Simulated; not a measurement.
# Sb4C3: what a guessed cell relaxes into, part 2 of 3

Where does this trial cell of Sb4C3 go when cell and atoms are let free?

DFT PBE, scalar-relativistic, plane waves, PAW. The steps go on from the part before.

## 3. Coarse relaxation

The input, input.yaml:

```yaml
crystal:
  lattice:
    - [0.0, 4.55249785, 4.55249785]
    - [4.55249785, 0.0, 4.55249785]
    - [4.55249785, 4.55249785, 0.0]
  atoms:
    - { symbol: Sb, position: [0.14468834, 0.14468834, 0.14468834] }
    - { symbol: Sb, position: [0.14468834, 0.14468834, 0.56593497] }
    - { symbol: Sb, position: [0.14468834, 0.56593497, 0.14468834] }
    - { symbol: Sb, position: [0.56593497, 0.14468834, 0.14468834] }
    - { symbol: C, position: [0.0, 0.0, 0.0] }
    - { symbol: C, position: [0.75, 0.75, 0.75] }
    - { symbol: C, position: [0.25, 0.25, 0.25] }
basis:
  ecutwfc: 420
kpoints:
  mp_grid: { grid: [4, 4, 4] }
hamiltonian:
  xc: pbe
scf:
  occupations: { method: gaussian, width: 0.1 }
  lower_state_search: "off"
output:
  forces: true
  stress: true
  eigenvalues: true
relax:
  adjacent_minimum: "off"
  f_tol: 0.04
  max_steps: 70
  cell: { stress_tol: 0.4 }
```

Command:

```sh
$ dft run input.yaml --threads 1 --pin off --max-ram 2048MiB --backend cpu --events-out ev --progress --plain --runs-dir out
```

Log:

```text
Warning: RAYON_NUM_THREADS=1 ignored (pool sized by the plan → 1); use --threads N
Engine: dft, x86_64-unknown-linux-gnu
Pseudopotentials: kind: paw
Pseudopotential: Sb, paw, valence charge 15, recommended cutoff 420 eV (normal), Sb.paw
Pseudopotential: C, paw, valence charge 4, recommended cutoff 420 eV (normal), C.paw
Functional definition: PBE
  parameter kappa = 0.804
  parameter beta = 0.06672455060314922
  exchange = pbe_x(kappa = kappa, mu = beta*pi^2/3)
  correlation = pbe_c(beta = beta)
Crystal: 7 atoms, lattice volume = 188.703 Å³
Basis set: ecut = 420 eV, 3695 PW (Γ), exchange–correlation on 90×90×90 points (8 copies of the dense FFT grid, shifted against one another)
Bands: 44, of which v1, the nominal top of the filled ones, is band 36 counted from 1 (35 counted from 0)
Symmetry: 24 space group operations
Space group: F-43m (ITA 216), of the structure as read, at distance tolerance 5.7e-5 Å
k-points: 8 of 64 (time reversal used)
Non-local potential: Sb, projectors of the file, l = 0: 2, l = 1: 2, l = 2: 2, l = 3: 2
Non-local potential: C, projectors of the file, l = 0: 2, l = 1: 2, l = 2: 1
PAW form: soft (Blöchl's): semilocal exchange-correlation on the pseudo side does not see the compensation charge
PAW one-centre angular grid: Sb, 590 points (default); XC on 64 Gauss nodes
PAW one-centre angular grid: C, 110 points (default); XC on 64 Gauss nodes
Initial density: superposition of atomic densities (neutral atoms: chi_scale 0, normalization atom), corrected by the library's trained network
Initial wavefunctions: pseudopotential atomic-orbital guess
Functional: x = pbe(κ = 0.804, μ = 0.2195149727645171), c = pbe(β = 0.06672455060314922)
SCF iter   1: F=—  HF=-26656.011104 eV  |F-HF|=—  |Δ(HF+E_count)|=         —  Δρ=2.14e-2  dr2=2.41e0  ethr=1.77e-3  ⟨swp⟩=8.2  Hψ=1528  notcnv=0
preconditioner: auto → LDOS  [metal: Δε(μ)=0.077 eV  Ē_g=7.073 eV  σ=0.100 eV  W_gap=0.41  n_scr=50 (ndim 8)  ℏωp=14.8 eV  f_vac=0.124  D(μ)=7.17/eV (n_scr^D=58)  β→1.0]
SCF iter   2: F=—  HF=-26655.733467 eV  |F-HF|=—  |Δ(HF+E_count)|=   2.78e-1  Δρ=7.44e-3  dr2=2.37e-1  ethr=1.77e-3  ⟨swp⟩=2.0  Hψ=457  notcnv=0  defer=10
SCF iter   3: F=—  HF=-26655.710425 eV  |F-HF|=—  |Δ(HF+E_count)|=   2.30e-2  Δρ=2.07e-3  dr2=1.78e-2  ethr=3.29e-4  ⟨swp⟩=2.0  Hψ=477  notcnv=0  defer=10
SCF iter   4: F=—  HF=-26655.709489 eV  |F-HF|=—  |Δ(HF+E_count)|=   9.36e-4  Δρ=1.23e-3  dr2=4.60e-3  ethr=2.47e-5  ⟨swp⟩=2.0  Hψ=629  notcnv=0  defer=10
SCF iter   5: F=—  HF=-26655.708698 eV  |F-HF|=—  |Δ(HF+E_count)|=   7.91e-4  Δρ=3.19e-4  dr2=3.61e-4  ethr=6.39e-6  ⟨swp⟩=2.0  Hψ=625  notcnv=0  defer=10
SCF iter   6: F=—  HF=-26655.708681 eV  |F-HF|=—  |Δ(HF+E_count)|=   1.70e-5  Δρ=9.50e-5  dr2=2.98e-5  ethr=5.02e-7  ⟨swp⟩=2.0  Hψ=383  notcnv=0  defer=10
SCF iter   7: F=—  HF=-26655.708740 eV  |F-HF|=—  |Δ(HF+E_count)|=   5.86e-5  Δρ=1.74e-5  dr2=7.75e-7  ethr=4.14e-8  ⟨swp⟩=2.0  Hψ=453  notcnv=0  defer=10
SCF iter   8: F=-26655.708740 eV  HF=-26655.708740 eV  |F-HF|=1.07e-9  |Δ(HF+E_count)|=   8.31e-8  Δρ=2.62e-6  dr2=1.32e-8  ethr=1.39e-10  ⟨swp⟩=11.0  Hψ=1622  notcnv=0
SCF 1 converged in 8 iterations: F = -26655.708740 eV  dr2 = 1.32e-8
relax step   1: F+E_penalty+E_count = -26655.70873973 eV  Δ(F+E_penalty+E_count) = +0.000e0 eV  max|allowed force component| = 1.348e1 eV/Å  Δτ_max = 0.0000 Å  P = +44.331 GPa  Ω = 188.703 Å³  (8 SCF iters, dr2 threshold 1.00e-7 eV, accepted)
Crystal: 7 atoms, lattice volume = 200.208 Å³
Basis set: ecut = 420 eV, 3839 PW (Γ), exchange–correlation on 90×90×90 points (8 copies of the dense FFT grid, shifted against one another)
Initial density: handed on by an earlier stage of this run
Initial wavefunctions: those handed on with the density
SCF iter   1: F=—  HF=-26670.161615 eV  |F-HF|=—  |Δ(HF+E_count)|=         —  Δρ=5.68e-2  dr2=1.20e1  ethr=3.10e-3  ⟨swp⟩=8.6  Hψ=1464  notcnv=0
preconditioner: auto → LDOS  [metal: Δε(μ)=0.038 eV  Ē_g=7.248 eV  σ=0.100 eV  W_gap=0.21  n_scr=50 (ndim 8)  ℏωp=14.8 eV  f_vac=0.135  D(μ)=8.42/eV (n_scr^D=64)  β→1.0]
SCF iter   2: F=—  HF=-26668.405745 eV  |F-HF|=—  |Δ(HF+E_count)|=    1.76e0  Δρ=1.22e-2  dr2=4.07e-1  ethr=3.10e-3  ⟨swp⟩=4.2  Hψ=674  notcnv=0  defer=9
SCF iter   3: F=—  HF=-26668.371562 eV  |F-HF|=—  |Δ(HF+E_count)|=   3.42e-2  Δρ=2.73e-3  dr2=2.02e-2  ethr=5.66e-4  ⟨swp⟩=2.5  Hψ=468  notcnv=0  defer=10
SCF iter   4: F=—  HF=-26668.370395 eV  |F-HF|=—  |Δ(HF+E_count)|=   1.17e-3  Δρ=8.48e-4  dr2=3.96e-3  ethr=2.81e-5  ⟨swp⟩=2.0  Hψ=467  notcnv=0  defer=10
SCF iter   5: F=—  HF=-26668.369921 eV  |F-HF|=—  |Δ(HF+E_count)|=   4.74e-4  Δρ=5.38e-4  dr2=8.32e-4  ethr=5.50e-6  ⟨swp⟩=2.0  Hψ=632  notcnv=0  defer=10
SCF iter   6: F=—  HF=-26668.369715 eV  |F-HF|=—  |Δ(HF+E_count)|=   2.06e-4  Δρ=9.11e-5  dr2=3.52e-5  ethr=1.16e-6  ⟨swp⟩=2.0  Hψ=619  notcnv=0  defer=10
SCF iter   7: F=—  HF=-26668.369780 eV  |F-HF|=—  |Δ(HF+E_count)|=   6.52e-5  Δρ=1.81e-5  dr2=1.29e-6  ethr=4.89e-8  ⟨swp⟩=2.4  Hψ=448  notcnv=0  defer=10
SCF iter   8: F=-26668.369780 eV  HF=-26668.369780 eV  |F-HF|=6.61e-9  |Δ(HF+E_count)|=   2.89e-8  Δρ=4.15e-6  dr2=3.77e-8  ethr=9.72e-10  ⟨swp⟩=10.8  Hψ=1447  notcnv=0
SCF 2 converged in 8 iterations: F = -26668.369780 eV  dr2 = 3.77e-8
relax step   2: F+E_penalty+E_count = -26668.36977979 eV  Δ(F+E_penalty+E_count) = -1.266e1 eV  max|allowed force component| = 3.332e0 eV/Å  Δτ_max = 0.1977 Å  P = +17.255 GPa  Ω = 200.208 Å³  energy of the carried Pulay correction = -1.077e-2 eV  (8 SCF iters, dr2 threshold 7.00e-7 eV, accepted)
Crystal: 7 atoms, lattice volume = 219.666 Å³
Basis set: ecut = 420 eV, 4285 PW (Γ), exchange–correlation on 90×90×90 points (8 copies of the dense FFT grid, shifted against one another)
iter 1 solved again at ethr=2.05e-3 eV; its pass at ethr=3.10e-3 eV (dr2=1.48e0 eV) is discarded
SCF iter   1: F=—  HF=-26670.832980 eV  |F-HF|=—  |Δ(HF+E_count)|=         —  Δρ=1.84e-2  dr2=1.46e0  ethr=2.05e-3  ⟨swp⟩=1.0  Hψ=1848  notcnv=0
preconditioner: auto → LDOS  [metal: Δε(μ)=0.029 eV  Ē_g=6.921 eV  σ=0.100 eV  W_gap=0.16  n_scr=50 (ndim 8)  ℏωp=14.2 eV  f_vac=0.156  D(μ)=8.36/eV (n_scr^D=64)  β→1.0]
SCF iter   2: F=—  HF=-26670.627592 eV  |F-HF|=—  |Δ(HF+E_count)|=   2.05e-1  Δρ=5.62e-3  dr2=9.70e-2  ethr=2.03e-3  ⟨swp⟩=3.0  Hψ=582  notcnv=0
SCF iter   3: F=—  HF=-26670.613405 eV  |F-HF|=—  |Δ(HF+E_count)|=   1.42e-2  Δρ=1.01e-3  dr2=3.53e-3  ethr=1.35e-4  ⟨swp⟩=2.0  Hψ=578  notcnv=0  defer=4
SCF iter   4: F=—  HF=-26670.613198 eV  |F-HF|=—  |Δ(HF+E_count)|=   2.07e-4  Δρ=4.42e-4  dr2=7.08e-4  ethr=4.90e-6  ⟨swp⟩=2.0  Hψ=616  notcnv=0  defer=5
SCF iter   5: F=—  HF=-26670.613020 eV  |F-HF|=—  |Δ(HF+E_count)|=   1.78e-4  Δρ=1.20e-4  dr2=4.63e-5  ethr=9.84e-7  ⟨swp⟩=2.1  Hψ=626  notcnv=0  defer=5
SCF iter   6: F=—  HF=-26670.613074 eV  |F-HF|=—  |Δ(HF+E_count)|=   5.35e-5  Δρ=2.26e-5  dr2=2.23e-6  ethr=6.43e-8  ⟨swp⟩=2.2  Hψ=493  notcnv=0  defer=5
SCF iter   7: F=-26670.613073 eV  HF=-26670.613073 eV  |F-HF|=2.01e-8  |Δ(HF+E_count)|=   1.20e-7  Δρ=5.23e-6  dr2=9.50e-8  ethr=9.72e-10  ⟨swp⟩=8.9  Hψ=1562  notcnv=0
SCF 3 converged in 7 iterations: F = -26670.613073 eV  dr2 = 9.50e-8
relax step   3: F+E_penalty+E_count = -26670.61307340 eV  Δ(F+E_penalty+E_count) = -2.243e0 eV  max|allowed force component| = 1.604e0 eV/Å  Δτ_max = 0.0420 Å  P = +8.774 GPa  Ω = 219.666 Å³  energy of the carried Pulay correction = -2.762e-2 eV  (7 SCF iters, dr2 threshold 7.00e-7 eV, accepted)
[... 11 lines left out ...]
relax step   4: F+E_penalty+E_count = -26671.83534433 eV  Δ(F+E_penalty+E_count) = -1.222e0 eV  max|allowed force component| = 4.262e-1 eV/Å  Δτ_max = 0.0471 Å  P = +1.041 GPa  Ω = 252.501 Å³  energy of the carried Pulay correction = -5.271e-2 eV  (7 SCF iters, dr2 threshold 7.00e-7 eV, accepted)
[... 11 lines left out ...]
relax step   5: F+E_penalty+E_count = -26671.90492695 eV  Δ(F+E_penalty+E_count) = -6.958e-2 eV  max|allowed force component| = 1.075e-1 eV/Å  Δτ_max = 0.0279 Å  P = -0.143 GPa  Ω = 259.574 Å³  energy of the carried Pulay correction = -5.765e-2 eV  (6 SCF iters, dr2 threshold 7.00e-7 eV, accepted)
[... 10 lines left out ...]
relax step   6: F+E_penalty+E_count = -26671.91062675 eV  Δ(F+E_penalty+E_count) = -5.700e-3 eV  max|allowed force component| = 6.945e-4 eV/Å  Δτ_max = 0.0108 Å  P = +0.024 GPa  Ω = 258.437 Å³  energy of the carried Pulay correction = -5.687e-2 eV  (6 SCF iters, dr2 threshold 7.00e-7 eV, accepted)
[... 12 lines left out ...]
relax step   7: F+E_penalty+E_count = -26672.04851853 eV  Δ(F+E_penalty+E_count) = -1.379e-1 eV  max|allowed force component| = 5.040e-4 eV/Å  Δτ_max = 0.0000 Å  P = +0.674 GPa  Ω = 258.437 Å³  stress off target by 6.74e-1 GPa  SCF on the basis re-selected at this cell (its energy is not comparable with the rows above)  (7 SCF iters)
[... 11 lines left out ...]
relax step   8: F+E_penalty+E_count = -26672.05771676 eV  Δ(F+E_penalty+E_count) = -9.198e-3 eV  max|allowed force component| = 6.613e-4 eV/Å  Δτ_max = 0.0005 Å  P = +0.114 GPa  Ω = 263.195 Å³  energy of the carried Pulay correction = -2.378e-3 eV  (5 SCF iters, dr2 threshold 7.00e-7 eV, accepted)
Basis set: ecut = 420 eV, 5065 PW (Γ), exchange–correlation on 100×100×100 points (8 copies of the dense FFT grid, shifted against one another)
iter 1 solved again at ethr=4.43e-7 eV; its pass at ethr=3.10e-3 eV (dr2=3.19e-4 eV) is discarded
SCF iter   1: F=—  HF=-26672.060213 eV  |F-HF|=—  |Δ(HF+E_count)|=         —  Δρ=4.40e-5  dr2=4.15e-6  ethr=4.43e-7  ⟨swp⟩=3.1  Hψ=2320  notcnv=0
preconditioner: auto → LDOS  [metal: Δε(μ)=0.058 eV  Ē_g=6.321 eV  σ=0.100 eV  W_gap=0.32  n_scr=58 (ndim 8)  ℏωp=12.9 eV  f_vac=0.199  D(μ)=10.69/eV (n_scr^D=88)  β→1.0]
SCF iter   2: F=—  HF=-26672.060160 eV  |F-HF|=—  |Δ(HF+E_count)|=   5.34e-5  Δρ=5.65e-6  dr2=7.47e-8  ethr=5.77e-9  ⟨swp⟩=2.0  Hψ=485  notcnv=0
SCF iter   3: F=—  HF=-26672.060160 eV  |F-HF|=—  |Δ(HF+E_count)|=   4.92e-8  Δρ=3.22e-6  dr2=4.12e-8  ethr=6.22e-12  ⟨swp⟩=7.8  Hψ=1697  notcnv=0
SCF iter   4: F=—  HF=-26672.060160 eV  |F-HF|=—  |Δ(HF+E_count)|=   4.28e-9  Δρ=1.52e-6  dr2=8.34e-9  ethr=5.72e-11  ⟨swp⟩=2.0  Hψ=639  notcnv=0
SCF iter   5: F=-26672.060160 eV  HF=-26672.060160 eV  |F-HF|=6.55e-11  |Δ(HF+E_count)|=  5.24e-10  Δρ=3.45e-7  dr2=3.58e-10  ethr=6.22e-12  ⟨swp⟩=5.0  Hψ=1173  notcnv=0
SCF 9 converged in 5 iterations: F = -26672.060160 eV  dr2 = 3.58e-10
relax step   9: F+E_penalty+E_count = -26672.06016010 eV  Δ(F+E_penalty+E_count) = -2.443e-3 eV  max|allowed force component| = 5.504e-4 eV/Å  Δτ_max = 0.0000 Å  P = +0.112 GPa  Ω = 263.195 Å³  stress off target by 1.12e-1 GPa  SCF on the basis re-selected at this cell (its energy is not comparable with the rows above)  (5 SCF iters)
basis re-selected at this cell: Δ(F+E_penalty+E_count) = -2.443e-3 eV, ΔP = -0.002 GPa vs the last step (what re-selecting the basis moved, of the pressure what is left beyond the Pulay correction that the steps carried, after the strain that the cell walked since its last selection, with what the two solves' SCF thresholds leave and, on support functions, any second-order correction that the steps lacked; it is no measure of the basis error at this ecutwfc). The dense FFT grid was sized anew with the basis: this SCF ran on 50×50×50 points, the steps before it on 48×48×48, so part of this shift can come from that change (see relax.cell in the input reference). This SCF's stress stands 1.12e-1 GPa from its target on what of the cell is left free (relax.cell.stress_tol is 4.00e-1 GPa) and its largest allowed force component is 5.50e-4 eV/Å (relax.f_tol is 4.00e-2 eV/Å): within both
SCF converged after 5 iterations
Free energy (F): -26672.060160 eV
Harris-Foulkes:  -26672.060160 eV  (|F-HF|=6.55e-11)
Internal energy: -26672.006739 eV  (E = F + TS)
E sigma→0 (E₀):  -26672.033450 eV
Entropy (-TS):   -0.053421 eV (-7.632 meV/atom)
Fermi energy:    3.010332 eV
--- Per-component energies (eV) ---
  E_band       = -1116.111725
  E_kinetic    = 1059.156059
  E_local      = -10324.795142  (includes V_loc(G=0)·N_el)
  E_nonlocal   = 1534.082355
  E_hartree    = 4574.398958
  E_xc         = -683.592457
  E_vxc        = -543.820890  (∫ρ·V_xc dr)
  E_paw        = -18593.421424  (= ΣΔE_a)
  E_vpaw       = -1989.530774  (= ΣTr[D̂ρ^β])
  E_aug_tail   = 0.000003  (compensation charges beyond the density's cutoff)
  E_ewald      = -4237.835092
  E_smearing   = -0.053421  (= −TS)
  E_closure    = 0.000000  (closes the sum)
  Σ components = -26672.060160   (vs F -26672.060160, Δ=0.00e0)
--- Forces (eV/Å), atoms counted from 1 ---
  atom   1  Sb     0.00055041     0.00055041     0.00055041
  atom   2  Sb    -0.00055041    -0.00055041     0.00055041
  atom   3  Sb    -0.00055041     0.00055041    -0.00055041
  atom   4  Sb     0.00055041    -0.00055041    -0.00055041
  atom   5  C      0.00000000     0.00000000     0.00000000
  atom   6  C      0.00000000    -0.00000000    -0.00000000
  atom   7  C     -0.00000000    -0.00000000    -0.00000000
  max |Σ_I F_I| component: 1.89e-16 eV/Å
--- Stress (GPa, compression-positive) ---
        0.111968       0.000000      -0.000000
       -0.000000       0.111968      -0.000000
       -0.000000      -0.000000       0.111968
  P = ⅓ Tr σ = 0.1120 GPa (1.120 kbar)
--- Band table (eV; the first three rows and the last of 8) ---
  k-point 0: bands = ["-26.1662", "-26.1053", "-26.1053", "-26.1053", "-26.0703", "-26.0703", "-26.0562", "-26.0562", "-26.0562", "-26.0526", "-26.0526", "-26.0526", "-26.0468", "-26.0468", "-26.0468", "-26.0456", "-26.0456", "-26.0274", "-26.0274", "-26.0274", "-10.4343", "-9.0317", "-6.0603", "-6.0603", "-6.0603", "-5.3357", "-2.1690", "-2.1690", "-2.1690", "-1.0761", "1.6249", "1.6249", "2.5350", "2.5350", "2.5350", "3.4097", "3.4097", "3.4097", "3.8147", "3.8147", "3.8147", "4.9801", "4.9801", "4.9801"]
  k-point 1: bands = ["-26.1591", "-26.1084", "-26.1035", "-26.1035", "-26.0676", "-26.0676", "-26.0597", "-26.0552", "-26.0552", "-26.0533", "-26.0521", "-26.0521", "-26.0477", "-26.0477", "-26.0468", "-26.0460", "-26.0460", "-26.0324", "-26.0324", "-26.0274", "-10.3358", "-9.2587", "-6.0848", "-6.0848", "-5.7324", "-5.3307", "-2.8080", "-2.0432", "-2.0432", "-0.3128", "1.6121", "1.6121", "2.1704", "2.4744", "2.4744", "2.9680", "3.2801", "3.2801", "3.8925", "3.8925", "3.9701", "4.6807", "4.6807", "4.9931"]
  k-point 2: bands = ["-26.1500", "-26.1134", "-26.1017", "-26.1017", "-26.0641", "-26.0641", "-26.0637", "-26.0535", "-26.0522", "-26.0522", "-26.0514", "-26.0514", "-26.0496", "-26.0496", "-26.0468", "-26.0462", "-26.0462", "-26.0393", "-26.0393", "-26.0274", "-10.1914", "-9.5140", "-6.1085", "-6.1085", "-5.4829", "-5.1767", "-3.3481", "-1.9108", "-1.9108", "0.7910", "1.0659", "1.7774", "1.7774", "2.0589", "2.0589", "3.0584", "3.3652", "3.3652", "3.8501", "3.9420", "3.9420", "4.4310", "4.4310", "5.0062"]
  k-point 7: bands = ["-26.1355", "-26.1292", "-26.0982", "-26.0980", "-26.0658", "-26.0646", "-26.0571", "-26.0558", "-26.0534", "-26.0531", "-26.0512", "-26.0506", "-26.0485", "-26.0485", "-26.0464", "-26.0463", "-26.0455", "-26.0430", "-26.0366", "-26.0363", "-9.9899", "-9.7799", "-6.1766", "-6.1620", "-5.3225", "-4.4666", "-4.3508", "-1.6341", "-1.6290", "1.1215", "1.2145", "1.2204", "1.4223", "2.3983", "2.4927", "2.9828", "3.0585", "3.0733", "3.2464", "3.5397", "4.3225", "4.4495", "4.6809", "4.8797"]
--- Relaxed structure (7 steps of the walk, 7 accepted, 2 SCFs on fresh bases) ---
  F+E_penalty+E_count = -26672.06016010 eV   max|allowed force component| = 5.504e-4 eV/Å   (the final SCF, on the basis selected at the relaxed cell)
  cell:  # Å, volume = 263.1949 Å³
    - [5.164131185137901e-33, 5.086462246070509, 5.086462246070509]
    - [5.086462246070509, 2.861930112789143e-32, 5.086462246070509]
    - [5.086462246070509, 5.086462246070509, 6.505433401801995e-33]
  atoms:
    - { symbol: Sb, position: [0.12401511745067773, 0.12401511745067775, 0.12401511745067777] }
    - { symbol: Sb, position: [0.12401511745067774, 0.12401511745067774, 0.627954647647967] }
    - { symbol: Sb, position: [0.12401511745067773, 0.627954647647967, 0.12401511745067773] }
    - { symbol: Sb, position: [0.627954647647967, 0.12401511745067773, 0.12401511745067773] }
    - { symbol: C, position: [-1.883464112340886e-19, -1.2770570381935648e-18, -7.599194903878151e-19] }
    - { symbol: C, position: [0.75, 0.75, 0.75] }
    - { symbol: C, position: [0.25, 0.25, 0.25] }
```

Wall time 59 s (1 thread of Intel Xeon Platinum 8488C (Sapphire Rapids), shared host); peak memory 0.51 GiB.

Relaxation path:

```csv
step,E - E(step 1) (eV/cell),largest force component (eV/Å),pressure (GPa),volume (Å³)
1,0.0000,13.4805,44.33,188.70
2,-12.6610,3.3318,17.26,200.21
3,-14.9043,1.6039,8.77,219.67
4,-16.1266,0.4262,1.04,252.50
5,-16.1962,0.1075,-0.14,259.57
6,-16.2019,0.0007,0.02,258.44
7,-16.3398,0.0005,0.67,258.44
8,-16.3490,0.0007,0.11,263.19
9,-16.3514,0.0006,0.11,263.19
```

Step 1 is the start. Steps 7, 9 each repeat the geometry before them on a plane-wave basis chosen anew, so the energy can jump there without any move.

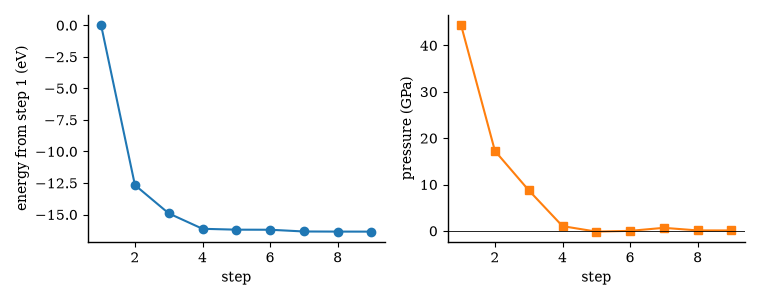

Energy and pressure along the relaxation.

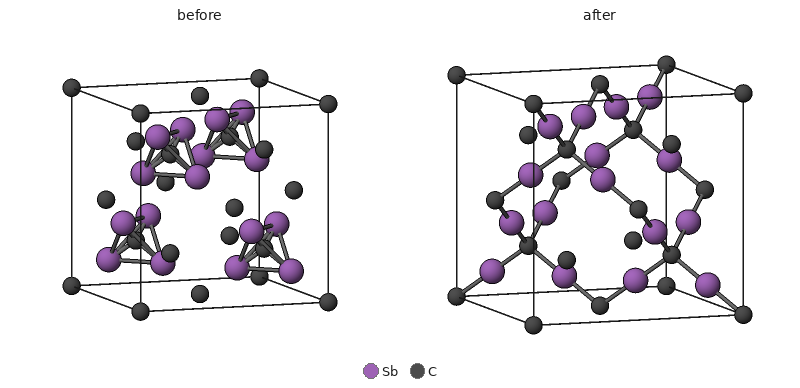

The structure before (left) and after (right) the relaxation, drawn at the same scale.

Lengths and angles in the start's conventional setting:

|  | before | after | change |
| --- | --- | --- | --- |
| a (Å) | 9.105 | 10.173 | +11.7 % |
| b (Å) | 9.105 | 10.173 | +11.7 % |
| c (Å) | 9.105 | 10.173 | +11.7 % |
| volume (Å³/atom) | 26.96 | 37.60 | +39.5 % |
| shortest distance (Å) | 1.661 | 2.185 | +31.6 % |
| space group (0.01 Å) | F-43m | F-43m | same |

The run keeps the 24 symmetry operations of the start, so it could not have lowered the symmetry.

(Continued in part 3 of 3.)
